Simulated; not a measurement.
# YGaS3: a trial structure relaxed

The task: take a trial cell of YGaS3 to zero force and stress.

Computed with an electronic-structure code (DFT PBE, scalar-relativistic, plane waves, PAW, unless a step's input says otherwise).

## Step 1: Starting point

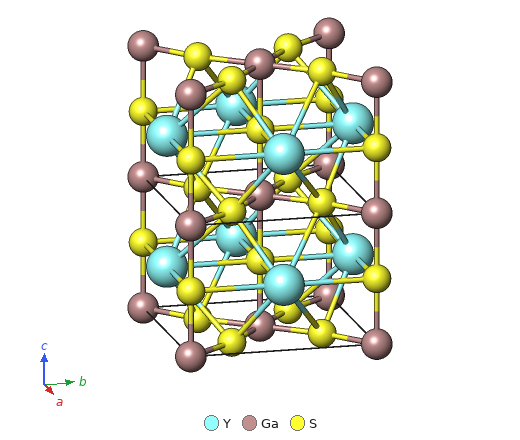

The starting structure, seen slightly off an axis (yttrium teal, gallium pink, sulfur yellow). 1×1×2 cells are drawn. Atoms on the faces are drawn again on the opposite ones.

Structure file:

```cif
data_structure
_symmetry_space_group_name_H-M 'P 1'
_symmetry_Int_Tables_number 1
_cell_length_a 6.5206
_cell_length_b 6.5206
_cell_length_c 4.6107
_cell_angle_alpha 90.000
_cell_angle_beta 90.000
_cell_angle_gamma 90.000
_cell_volume 196.04
loop_
_atom_site_label
_atom_site_type_symbol
_atom_site_fract_x
_atom_site_fract_y
_atom_site_fract_z
_atom_site_occupancy
Y1 Y 0.00000 0.50000 0.50000 1
Y2 Y 0.50000 0.00000 0.50000 1
Ga1 Ga 0.50000 0.50000 0.00000 1
Ga2 Ga 0.00000 0.00000 0.00000 1
S1 S 0.77729 0.27729 0.00000 1
S2 S 0.72271 0.77729 0.00000 1
S3 S 0.50000 0.50000 0.50000 1
S4 S 0.22271 0.72271 0.00000 1
S5 S 0.27729 0.22271 0.00000 1
S6 S 0.00000 0.00000 0.50000 1
```

A structure generator made this guess: perovskite family, tilts a0a0c+ (P4/mbm, No. 127). Its size is a rough estimate.

## Step 2: Probe: one point on a coarse mesh

input.yaml reads:

```yaml
crystal:
  lattice:
    - [6.52055098, 0.0, 0.0]
    - [0.0, 6.52055098, 0.0]
    - [0.0, 0.0, 4.61072581]
  atoms:
    - { symbol: "Y", position: [0.0, 0.5, 0.5] }
    - { symbol: "Y", position: [0.5, 0.0, 0.5] }
    - { symbol: Ga, position: [0.5, 0.5, 0.0] }
    - { symbol: Ga, position: [0.0, 0.0, 0.0] }
    - { symbol: S, position: [0.77729493, 0.27729493, 0.0] }
    - { symbol: S, position: [0.72270507, 0.77729493, 0.0] }
    - { symbol: S, position: [0.5, 0.5, 0.5] }
    - { symbol: S, position: [0.22270507, 0.72270507, 0.0] }
    - { symbol: S, position: [0.27729493, 0.22270507, 0.0] }
    - { symbol: S, position: [0.0, 0.0, 0.5] }
basis:
  ecutwfc: 420
kpoints:
  mp_grid: { grid: [4, 4, 4] }
hamiltonian:
  xc: pbe
scf:
  occupations: { method: gaussian, width: 0.1 }
  lower_state_search: "off"
output:
  forces: true
  stress: true
  eigenvalues: true
```

The run is started by

```sh
$ dft run input.yaml --threads 1 --pin off --max-ram 2560MiB --backend cpu --events-out ev --progress --plain --runs-dir out
```

Standard output (excerpt; [...] marks lines left out):

```text
[...]
SCF converged after 7 iterations
Free energy (F): -20683.848706 eV
[...]
E sigma→0 (E₀):  -20683.844394 eV
Entropy (-TS):   -0.008625 eV (-0.862 meV/atom)
Fermi energy:    9.165018 eV
[...]
--- Forces (eV/Å), atoms counted from 1 ---
  atom   1  Y      0.00000000     0.00000000     0.00000000
  atom   2  Y      0.00000000    -0.00000000     0.00000000
  atom   3  Ga     0.00000000    -0.00000000     0.00000000
  atom   4  Ga     0.00000000     0.00000000     0.00000000
  atom   5  S      0.79959683     0.79959683     0.00000000
  atom   6  S     -0.79959683     0.79959683     0.00000000
  atom   7  S      0.00000000    -0.00000000     0.00000000
  atom   8  S     -0.79959683    -0.79959683     0.00000000
[...]
--- Stress (GPa, compression-positive) ---
        3.836949       0.000000       0.000000
        0.000000       3.836949       0.000000
        0.000000       0.000000       5.801918
  P = ⅓ Tr σ = 4.4919 GPa (44.919 kbar)
--- Band table (eV; the first three rows and the last of 18) ---
[...]
```

It took 9.8 s on 1 thread of Intel Xeon at 2.70GHz, shared host; peak memory 0.52 GiB.

From the probe: pressure 4.5 GPa, largest force 1.13 eV/Å, gap on this mesh none (metal). A cheap, loose relaxation comes first.

[end of part 1 of 3]
